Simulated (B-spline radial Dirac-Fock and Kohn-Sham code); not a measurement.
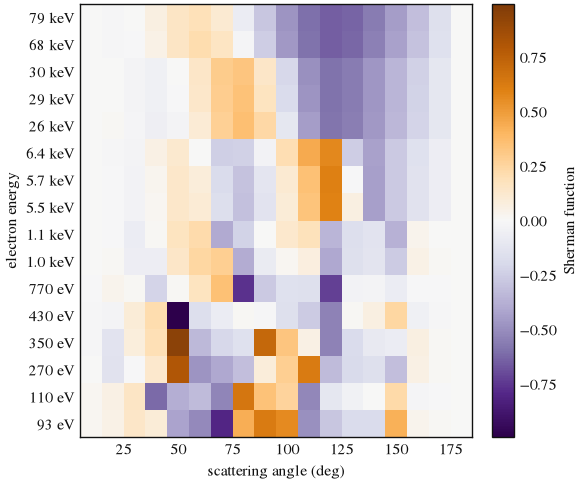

A map of the Sherman function for elastic electron scattering over angle and energy (one row an energy, not to scale). The figure is for the hassium atom. Method: Dirac partial waves in the static Dirac–Fock field with Furness–McCarthy exchange, no polarisation or absorption (computed with a B-spline radial atomic code).

Q: Where on the map is the spin polarisation largest?

A: The largest polarisation on this grid is S = −0.99 at 433 eV and 50°. At the highest energy, 79.2 keV, the extreme is −0.65 near 120°. The model is rough under about 200 eV.
